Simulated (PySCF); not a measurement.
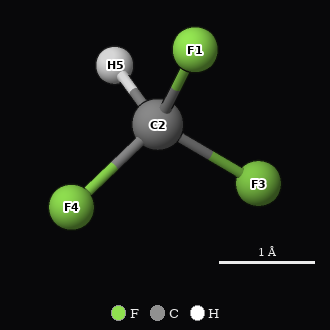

Figure 1. The structure as given in the input (ball-and-stick view, seen at a tilt; atoms are numbered from 1 in the order of the input). Bond lengths as drawn: C–F 1.31 to 1.34 Å and C–H 1.11 Å.

# Run report: CHF3 (charge +1), geometry relaxation (part 1 of 2)

The run: geometry relaxation of CHF3, charge +1, multiplicity 2. Method and program: HF/6-31G*, UHF (PySCF 2.14.0).

The atoms were displaced at random from an optimised geometry. The geometry is that of the parent species in another charge or spin state. Figures and captions count atoms from 1; the log counts them from 0 in places.

**The input (calc.py)**
```python
import numpy
from pyscf import gto, symm
from pyscf.hessian import thermo
from pyscf.geomopt.geometric_solver import kernel as optimise

system = gto.Mole()
system.atom = '''
F   -0.641154  -0.317858   1.078146
C    0.008835   0.033322   0.000408
F    1.060274  -0.767861  -0.147186
F   -0.795990  -0.014284  -1.065485
H    0.378579   1.069464   0.135131
'''
system.verbose = 3
system.max_memory = 1860
system.charge = 1
system.spin = 1
system.basis = '6-31g*'
system.build()

myscf = system.UHF()
myscf.conv_tol = 1e-10
myscf = myscf.newton()
converged, mol_eq = optimise(myscf, maxsteps=80)
print('converged:', converged)
print(mol_eq.tostring())

myscf.reset(mol_eq)
system = mol_eq
myscf.kernel()
etot = myscf.e_tot
print('Final energy', etot)
hess = myscf.Hessian().kernel()
modes = thermo.harmonic_analysis(system, hess)
print('frequencies (1/cm)', numpy.round(modes['freq_wavenumber'], 1))
symm.geom.TOLERANCE = 1e-3  # for the symmetry number
th = thermo.thermo(myscf, modes['freq_au'], 298.15, 101325)
thermo.dump_thermo(system, th)
```

Machine: 1 thread of Arm Neoverse V1, 24 GiB of memory available, shared host.

Command:
```bash
OMP_NUM_THREADS=1 python calc.py
```

**Output**
```
#|     Arguments passed to driver run_optimizer():      |#
customengine              <pyscf.geomopt.geometric_solver.PySCFEngine object>
maxiter                   80
----------------------------------------------------------
Custom engine selected.
Bonds will be generated from interatomic distances less than 1.20 times sum of covalent radii
15 internal coordinates being used (instead of 15 Cartesians)
Internal coordinate system (atoms numbered from 1):
Distance 1-2
Distance 2-3
Distance 2-4
Distance 2-5
Angle 1-2-3
Angle 1-2-4
Angle 1-2-5
Angle 3-2-4
Angle 3-2-5
Angle 4-2-5
Translation-X 1-5
Translation-Y 1-5
Translation-Z 1-5
Rotation-A 1-5
Rotation-B 1-5
Rotation-C 1-5
<class 'geometric.internal.Distance'> : 4
<class 'geometric.internal.Angle'> : 6
<class 'geometric.internal.TranslationX'> : 1
<class 'geometric.internal.TranslationY'> : 1
<class 'geometric.internal.TranslationZ'> : 1
<class 'geometric.internal.RotationA'> : 1
<class 'geometric.internal.RotationB'> : 1
<class 'geometric.internal.RotationC'> : 1
> ===== Optimization Info: ====
> Job type: Energy minimization
> Maximum number of optimization cycles: 80
> Initial / maximum trust radius (Angstrom): 0.100 / 0.300
> Convergence Criteria:
> Will converge when all 5 criteria are reached:
>  |Delta-E| < 1.00e-06
>  RMS-Grad  < 3.00e-04
>  Max-Grad  < 4.50e-04
>  RMS-Disp  < 1.20e-03
>  Max-Disp  < 1.80e-03
> === End Optimization Info ===

Geometry optimization cycle 1
Cartesian coordinates (Angstrom)
 Atom        New coordinates             dX        dY        dZ
   F  -0.641154  -0.317858   1.078146    0.000000  0.000000  0.000000
   C   0.008835   0.033322   0.000408    0.000000  0.000000  0.000000
   F   1.060274  -0.767861  -0.147186    0.000000  0.000000  0.000000
   F  -0.795990  -0.014284  -1.065485    0.000000  0.000000  0.000000
   H   0.378579   1.069464   0.135131   -0.000000  0.000000  0.000000

WARN: Mole.unit (angstrom) is changed to Bohr

WARN: HOMO -0.434202066324581 >= LUMO -0.434202066324581

converged SCF energy = -336.228299484294  <S^2> = 0.77639065  2S+1 = 2.0262188
--------------- SecondOrderUHF_Scanner gradients ---------------
         x                y                z
0 F    -0.0236128491    -0.0390804306     0.0260357561
1 C     0.0686320877     0.1873333355     0.0268546574
2 F     0.0256461568    -0.0586453960    -0.0016503604
3 F    -0.0462998882    -0.0290276459    -0.0463473958
4 H    -0.0243655072    -0.0605798629    -0.0048926573
----------------------------------------------
cycle 1: E = -336.228299484  dE = -336.228  norm(grad) = 0.238348
Step    0 : Gradient = 1.066e-01/2.013e-01 (rms/max) Energy = -336.2282994843
Hessian Eigenvalues: 5.00000e-02 5.00000e-02 5.00000e-02 ... 5.80046e-01 5.94788e-01 6.53798e-01

Geometry optimization cycle 2
Cartesian coordinates (Angstrom)
 Atom        New coordinates             dX        dY        dZ
   F  -0.646484  -0.256475   1.106547   -0.005330  0.061383  0.028401
   C  -0.043026  -0.109102  -0.005386   -0.051861 -0.142424 -0.005794
   F   1.090591  -0.692158  -0.160726    0.030317  0.075703 -0.013540
   F  -0.760750   0.049088  -1.054540    0.035240  0.063372  0.010945
   H   0.370212   1.011431   0.115119   -0.008367 -0.058033 -0.020012
converged SCF energy = -336.265997922826  <S^2> = 0.76121337  2S+1 = 2.0111821
--------------- SecondOrderUHF_Scanner gradients ---------------
         x                y                z
0 F    -0.0126076590     0.0014988428     0.0246697388
1 C     0.0123756156     0.0440790334     0.0124236552
2 F     0.0309220517    -0.0096697291    -0.0055350341
3 F    -0.0154944068     0.0079087809    -0.0263540593
4 H    -0.0151956016    -0.0438169280    -0.0052043007
----------------------------------------------
cycle 2: E = -336.265997923  dE = -0.0376984  norm(grad) = 0.0852974
Step    1 : Displace = 9.345e-02/1.517e-01 (rms/max) Trust = 1.000e-01 (=) Grad = 3.815e-02/4.744e-02 (rms/max) E (change) = -336.2659979228 (-3.770e-02) Quality = 1.099
Hessian Eigenvalues: 5.00000e-02 5.00000e-02 5.00000e-02 ... 5.08023e-01 5.89568e-01 6.44828e-01

Geometry optimization cycle 3
Cartesian coordinates (Angstrom)
 Atom        New coordinates             dX        dY        dZ
   F  -0.637210  -0.282893   1.067367    0.009274 -0.026418 -0.039179
   C  -0.048553  -0.130133  -0.011042   -0.005528 -0.021031 -0.005656
   F   1.039122  -0.700467  -0.159246   -0.051470 -0.008309  0.001480
   F  -0.741240   0.017390  -1.018393    0.019510 -0.031697  0.036146
   H   0.398426   1.098886   0.122328    0.028214  0.087455  0.007209
converged SCF energy = -336.274672523317  <S^2> = 0.7575449  2S+1 = 2.0075307
--------------- SecondOrderUHF_Scanner gradients ---------------
         x                y                z
0 F     0.0077672495     0.0002318981    -0.0183066758
1 C     0.0045820092     0.0206149941    -0.0027536752
2 F    -0.0225973208     0.0109847569     0.0003446856
3 F     0.0185514538    -0.0058350565     0.0249903635
4 H    -0.0083033917    -0.0259965926    -0.0042746982
----------------------------------------------
cycle 3: E = -336.274672523  dE = -0.0086746  norm(grad) = 0.056976
Step    2 : Displace = 5.784e-02/9.219e-02 (rms/max) Trust = 1.414e-01 (+) Grad = 2.548e-02/3.167e-02 (rms/max) E (change) = -336.2746725233 (-8.675e-03) Quality = 0.965
Hessian Eigenvalues: 5.00000e-02 5.00000e-02 5.00000e-02 ... 5.88183e-01 6.36338e-01 8.82902e-01

Geometry optimization cycle 4
Cartesian coordinates (Angstrom)
 Atom        New coordinates             dX        dY        dZ
   F  -0.634798  -0.287518   1.070594    0.002412 -0.004625  0.003226
   C  -0.052738  -0.151827  -0.019139   -0.004184 -0.021693 -0.008097
   F   1.045610  -0.721121  -0.154977    0.006488 -0.020654  0.004269
   F  -0.756572   0.011410  -1.032695   -0.015332 -0.005980 -0.014302
   H   0.409042   1.151839   0.137232    0.010616  0.052953  0.014904
converged SCF energy = -336.278843950479  <S^2> = 0.75647305  2S+1 = 2.0064626
--------------- SecondOrderUHF_Scanner gradients ---------------
         x                y                z
0 F     0.0035330839    -0.0007663875    -0.0062853869
1 C     0.0054643992     0.0170088160     0.0022183916
2 F    -0.0048609751     0.0014947675     0.0021318746
3 F     0.0012995057    -0.0013007287     0.0039038006
4 H    -0.0054360136    -0.0164364673    -0.0019686799
----------------------------------------------
cycle 4: E = -336.27884395  dE = -0.00417143  norm(grad) = 0.027005
Step    3 : Displace = 3.063e-02/5.587e-02 (rms/max) Trust = 2.000e-01 (+) Grad = 1.208e-02/1.800e-02 (rms/max) E (change) = -336.2788439505 (-4.171e-03) Quality = 1.471
Hessian Eigenvalues: 5.00000e-02 5.00000e-02 5.00000e-02 ... 5.90558e-01 6.45377e-01 9.54981e-01

Geometry optimization cycle 5
Cartesian coordinates (Angstrom)
 Atom        New coordinates             dX        dY        dZ
   F  -0.638692  -0.295048   1.073944   -0.003894 -0.007529  0.003350
   C  -0.064458  -0.199522  -0.026025   -0.011720 -0.047695 -0.006886
   F   1.041686  -0.746439  -0.163557   -0.003924 -0.025318 -0.008580
   F  -0.757782  -0.003922  -1.038812   -0.001210 -0.015332 -0.006116
   H   0.429790   1.247713   0.155464    0.020748  0.095874  0.018232
converged SCF energy = -336.282957372771  <S^2> = 0.75414426  2S+1 = 2.00414
--------------- SecondOrderUHF_Scanner gradients ---------------
         x                y                z
0 F    -0.0029941438    -0.0001613529     0.0059279867
1 C     0.0070676502     0.0138959069    -0.0000552753
2 F     0.0037425434    -0.0026048353    -0.0004843102
3 F    -0.0030800320     0.0007813706    -0.0042562995
4 H    -0.0047360178    -0.0119110893    -0.0011321016
----------------------------------------------
cycle 5: E = -336.282957373  dE = -0.00411342  norm(grad) = 0.0224055
Step    4 : Displace = 5.196e-02/9.967e-02 (rms/max) Trust = 2.828e-01 (+) Grad = 1.002e-02/1.559e-02 (rms/max) E (change) = -336.2829573728 (-4.113e-03) Quality = 1.616
Hessian Eigenvalues: 1.34612e-02 5.00000e-02 5.00000e-02 ... 5.91766e-01 6.64953e-01 1.17083e+00

Geometry optimization cycle 6
Cartesian coordinates (Angstrom)
 Atom        New coordinates             dX        dY        dZ
   F  -0.633038  -0.326455   1.052573    0.005655 -0.031408 -0.021371
   C  -0.115780  -0.369097  -0.053539   -0.051322 -0.169575 -0.027514
   F   1.009355  -0.810743  -0.170866   -0.032331 -0.064304 -0.007308
   F  -0.764619  -0.056062  -1.041019   -0.006837 -0.052140 -0.002207
   H   0.514626   1.565140   0.213865    0.084836  0.317427  0.058400
converged SCF energy = -336.296705214803  <S^2> = 0.7503139  2S+1 = 2.0003139
--------------- SecondOrderUHF_Scanner gradients ---------------
         x                y                z
0 F     0.0024198283     0.0037700561     0.0012309850
1 C     0.0101723570    -0.0003267377    -0.0021091119
2 F    -0.0063067961     0.0046699619     0.0033034634
3 F    -0.0013758605     0.0040866323    -0.0014940519
4 H    -0.0049095287    -0.0121999126    -0.0009312846
----------------------------------------------
cycle 6: E = -336.296705215  dE = -0.0137478  norm(grad) = 0.0199185
Step    5 : Displace = 1.749e-01/3.336e-01 (rms/max) Trust = 3.000e-01 (+) Grad = 8.908e-03/1.318e-02 (rms/max) E (change) = -336.2967052148 (-1.375e-02) Quality = 2.091
Hessian Eigenvalues: 2.75787e-03 5.00000e-02 5.00000e-02 ... 6.13157e-01 6.64890e-01 1.18847e+00

Geometry optimization cycle 7
Cartesian coordinates (Angstrom)
 Atom        New coordinates             dX        dY        dZ
   F  -0.638827  -0.399109   1.001335   -0.005789 -0.072653 -0.051238
   C  -0.205656  -0.630481  -0.083202   -0.089875 -0.261385 -0.029663
   F   0.942817  -0.916399  -0.193978   -0.066537 -0.105656 -0.023112
   F  -0.764543  -0.162130  -1.022175    0.000076 -0.106068  0.018844
   H   0.676752   2.110902   0.299034    0.162126  0.545762  0.085169
converged SCF energy = -336.286502754821  <S^2> = 0.75000095  2S+1 = 2.0000009
--------------- SecondOrderUHF_Scanner gradients ---------------
         x                y                z
0 F     0.0328657211     0.0185221448    -0.0549283563
1 C    -0.0235359540    -0.0662297802    -0.0075730091
2 F    -0.0512756951     0.0452996936     0.0072704185
3 F     0.0425596769     0.0038935142     0.0553337118
4 H    -0.0006137488    -0.0014855723    -0.0001027650
----------------------------------------------
cycle 7: E = -336.286502755  dE = 0.0102025  norm(grad) = 0.138069
Step    6 : Displace = 2.981e-01/5.758e-01 (rms/max) Trust = 3.000e-01 (=) Grad = 6.175e-02/7.069e-02 (rms/max) E (change) = -336.2865027548 (+1.020e-02) Quality = -0.723
Hessian Eigenvalues: 6.90206e-03 5.00000e-02 5.00000e-02 ... 6.64829e-01 1.07078e+00 1.71197e+00

Geometry optimization cycle 8
Cartesian coordinates (Angstrom)
 Atom        New coordinates             dX        dY        dZ
   F  -0.699615  -0.519969   1.003085   -0.060789 -0.120861  0.001750
   C  -0.172109  -0.541113  -0.069627    0.033546  0.089369  0.013576
   F   0.918483  -1.018490  -0.209813   -0.024334 -0.102091 -0.015835
   F  -0.813373  -0.269908  -1.040267   -0.048830 -0.107778 -0.018091
   H   0.777158   2.352263   0.317635    0.100406  0.241361  0.018601
converged SCF energy = -336.299489263306  <S^2> = 0.75000066  2S+1 = 2.0000007
--------------- SecondOrderUHF_Scanner gradients ---------------
         x                y                z
0 F     0.0099615807    -0.0111336021    -0.0404650597
1 C     0.0081587896     0.0306551911     0.0059708141
2 F    -0.0387665242     0.0032552493    -0.0018423413
3 F     0.0206120596    -0.0230133925     0.0362789137
4 H     0.0000340943     0.0002365542     0.0000576732
----------------------------------------------
cycle 8: E = -336.299489263  dE = -0.0129865  norm(grad) = 0.081793
Step    7 : Displace = 1.560e-01/2.611e-01 (rms/max) Trust = 1.491e-01 (-) Grad = 3.658e-02/4.765e-02 (rms/max) E (change) = -336.2994892633 (-1.299e-02) Quality = 0.423
Hessian Eigenvalues: 7.14087e-03 5.00000e-02 5.00000e-02 ... 6.64875e-01 1.16151e+00 1.78894e+00

Geometry optimization cycle 9
Cartesian coordinates (Angstrom)
 Atom        New coordinates             dX        dY        dZ
   F  -0.688130  -0.478180   1.037977    0.011485  0.041789  0.034892
   C  -0.168547  -0.506763  -0.066814    0.003562  0.034349  0.002813
   F   0.958991  -0.955359  -0.190320    0.040508  0.063131  0.019493
   F  -0.812271  -0.199287  -1.058086    0.001102  0.070620 -0.017819
   H   0.720501   2.142372   0.278257   -0.056658 -0.209891 -0.039378
converged SCF energy = -336.303480974534  <S^2> = 0.75000364  2S+1 = 2.0000036
--------------- SecondOrderUHF_Scanner gradients ---------------
         x                y                z
0 F    -0.0034292961    -0.0058815745     0.0060926260
1 C     0.0068930924     0.0175144373     0.0013609875
2 F     0.0017555456    -0.0072759821    -0.0004096008
3 F    -0.0050098174    -0.0039408377    -0.0070318511
4 H    -0.0002095245    -0.0004160429    -0.0000121616
----------------------------------------------
cycle 9: E = -336.303480975  dE = -0.00399171  norm(grad) = 0.024209
Step    8 : Displace = 1.135e-01/2.206e-01 (rms/max) Trust = 1.491e-01 (=) Grad = 1.083e-02/1.887e-02 (rms/max) E (change) = -336.3034809745 (-3.992e-03) Quality = 0.968
Hessian Eigenvalues: 7.65401e-03 5.00000e-02 5.00000e-02 ... 6.65109e-01 1.19866e+00 1.61354e+00

Geometry optimization cycle 10
Cartesian coordinates (Angstrom)
 Atom        New coordinates             dX        dY        dZ
   F  -0.689813  -0.476104   1.033583   -0.001683  0.002075 -0.004394
   C  -0.172520  -0.523415  -0.068693   -0.003973 -0.016652 -0.001880
   F   0.960722  -0.955882  -0.191163    0.001731 -0.000523 -0.000843
   F  -0.812793  -0.199417  -1.053391   -0.000523 -0.000130  0.004694
   H   0.724948   2.157602   0.280679    0.004447  0.015230  0.002422
converged SCF energy = -336.304016729988  <S^2> = 0.75000276  2S+1 = 2.0000028
--------------- SecondOrderUHF_Scanner gradients ---------------
         x                y                z
0 F    -0.0023065414    -0.0024738205     0.0018112036
1 C     0.0030505408     0.0090751757     0.0005134825
2 F     0.0023685306    -0.0042095733    -0.0003287169
3 F    -0.0028906339    -0.0019329838    -0.0019750490
4 H    -0.0002218962    -0.0004587981    -0.0000209203
----------------------------------------------
cycle 10: E = -336.30401673  dE = -0.000535755  norm(grad) = 0.0120971
Step    9 : Displace = 1.102e-02/1.722e-02 (rms/max) Trust = 2.108e-01 (+) Grad = 5.410e-03/9.588e-03 (rms/max) E (change) = -336.3040167300 (-5.358e-04) Quality = 1.507
Hessian Eigenvalues: 6.68863e-03 5.00000e-02 5.00000e-02 ... 6.66278e-01 7.82762e-01 1.28278e+00

Geometry optimization cycle 11
Cartesian coordinates (Angstrom)
 Atom        New coordinates             dX        dY        dZ
   F  -0.689664  -0.482140   1.031861    0.000149 -0.006035 -0.001721
   C  -0.182458  -0.549751  -0.071127   -0.009939 -0.026336 -0.002434
   F   0.954146  -0.961062  -0.192706   -0.006576 -0.005180 -0.001543
   F  -0.811579  -0.206647  -1.053623    0.001215 -0.007230 -0.000232
   H   0.740099   2.202383   0.286609    0.015151  0.044781  0.005930
converged SCF energy = -336.304227828925  <S^2> = 0.75000155  2S+1 = 2.0000016
--------------- SecondOrderUHF_Scanner gradients ---------------
         x                y                z
0 F     0.0012807323     0.0005557077    -0.0014022401
1 C     0.0004733763    -0.0021167716     0.0000274090
2 F    -0.0030576104     0.0018158777     0.0002532667
3 F     0.0014816498     0.0001190211     0.0011399588
4 H    -0.0001781480    -0.0003738349    -0.0000183944
----------------------------------------------
cycle 11: E = -336.304227829  dE = -0.000211099  norm(grad) = 0.00500122
Step   10 : Displace = 2.543e-02/4.765e-02 (rms/max) Trust = 2.981e-01 (+) Grad = 2.237e-03/3.565e-03 (rms/max) E (change) = -336.3042278289 (-2.111e-04) Quality = 0.863
Hessian Eigenvalues: 5.83011e-03 5.00000e-02 5.00000e-02 ... 6.70025e-01 9.24730e-01 1.40227e+00

Geometry optimization cycle 12
Cartesian coordinates (Angstrom)
 Atom        New coordinates             dX        dY        dZ
   F  -0.692613  -0.486761   1.030956   -0.002948 -0.004621 -0.000906
   C  -0.182966  -0.551062  -0.071243   -0.000508 -0.001311 -0.000116
   F   0.954252  -0.964935  -0.193056    0.000106 -0.003874 -0.000350
   F  -0.814084  -0.210546  -1.053229   -0.002505 -0.003898  0.000394
   H   0.745954   2.216087   0.287586    0.005855  0.013704  0.000977
converged SCF energy = -336.304254462913  <S^2> = 0.75000142  2S+1 = 2.0000014
--------------- SecondOrderUHF_Scanner gradients ---------------
         x                y                z
0 F     0.0005414461     0.0001872218    -0.0014029422
1 C    -0.0002744621    -0.0000084258     0.0000592640
2 F    -0.0009932215     0.0004429652    -0.0000254416
3 F     0.0008765656    -0.0003190377     0.0013812378
4 H    -0.0001503280    -0.0003027234    -0.0000121180
```

The PySCF run behind this (5 atoms in its input) needed 44 s of wall time on one thread of Arm Neoverse V1. The machine was shared, so the time is rough.
